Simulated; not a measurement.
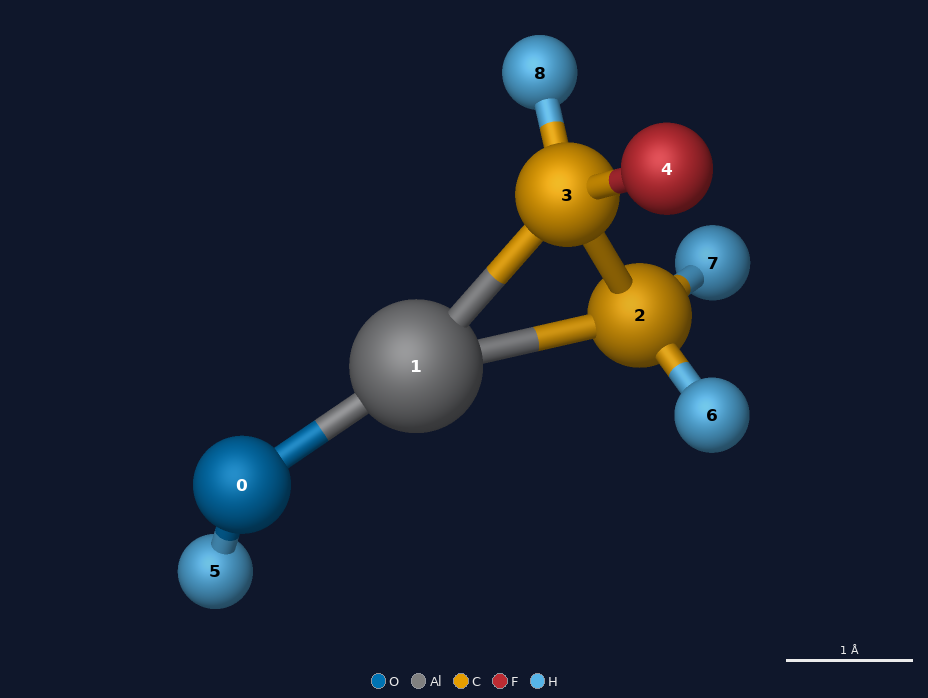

The structure as it stands in the input. Atoms are numbered from 0, in the order of the input.

The calculation was set up as follows.

```yaml
crystal:
  periodic: [false, false, false]
  atoms:
    - {symbol: O, position_ang: [-1.184988, 1.914937, -1.319154]}
    - {symbol: Al, position_ang: [-0.407656, 0.744216, -0.394774]}
    - {symbol: C, position_ang: [0.760035, -0.739839, -0.143581]}
    - {symbol: C, position_ang: [-0.061470, -0.351263, 1.129147]}
    - {symbol: F, position_ang: [-0.727673, -1.381371, 1.758913]}
    - {symbol: H, position_ang: [-0.930177, 2.186397, -2.199431]}
    - {symbol: H, position_ang: [0.235492, -1.543535, -0.680807]}
    - {symbol: H, position_ang: [1.809270, -1.004178, -0.029467]}
    - {symbol: H, position_ang: [0.595669, 0.128435, 1.862156]}
basis:
  gaussian: {orbitals: "6-31G*"}
hamiltonian: {xc: {name: r2SCAN}}
md: {timestep: 1 fs, n_steps: 20, ensemble: nvt_langevin, temperature: 1500, initial_velocities: maxwell_boltzmann, friction: 0.01, seed: 858}
```

It was started with:

```sh
dft run in.yaml --threads 2 --pin off --events-out ev --progress --plain --max-ram 4352MiB
```

Result (its end):

```
mean field -13493.57348373 eV, -495.8796792545 hartree, gradient 1.3e-5 eV, S^2 0.000000; 1 other end points of the search recorded, 0 dependent functions left out
the calculation of the forces begins
reference -13493.57349618 eV, -495.8796797119 hartree; 23, 23 occupied and 64, 64 virtual orbitals, 973 factors
md step    20: t =    20.00 fs  T =   626.5 K  F+E_penalty+E_count = -13493.57348373 eV  E_kin = 0.728820 eV  (50 SCF iters)
Total energy: -13493.57349618 eV, -495.8796797119 hartree
Atom 0 at    -1.275545     2.061088    -1.157133 Å, force    -0.459615     0.547274    -0.962957 eV/Å
Atom 1 at    -0.280264     0.880220    -0.455131 Å, force    -0.490878    -0.420495     1.347284 eV/Å
Atom 2 at     0.657617    -0.815415    -0.279428 Å, force     1.742868    -0.075392     2.125596 eV/Å
Atom 3 at    -0.117049    -0.445607     1.122838 Å, force    -0.805348     0.133272    -2.695054 eV/Å
Atom 4 at    -0.852192    -1.507638     1.643673 Å, force    -0.139784     0.233417    -0.214213 eV/Å
Atom 5 at    -1.766621     2.602926    -1.833754 Å, force     1.129132    -1.176630     1.159794 eV/Å
Atom 6 at     0.094390    -1.348178    -1.024727 Å, force    -1.168930    -0.596417    -0.252609 eV/Å
Atom 7 at     1.555405    -1.497803    -0.096497 Å, force    -0.611781     1.163576    -0.526008 eV/Å
Atom 8 at     0.538188    -0.136111     1.920670 Å, force     0.804337     0.191396     0.018168 eV/Å
Dipole moment:     0.058493     0.438434    -0.580629 e Å
```

Self-consistency was reached.

Cost: the run behind this (9 atoms in its input) took 1.9 min of wall time on 2 threads of Arm Neoverse N1. The host was shared with other jobs. The program was a development build.
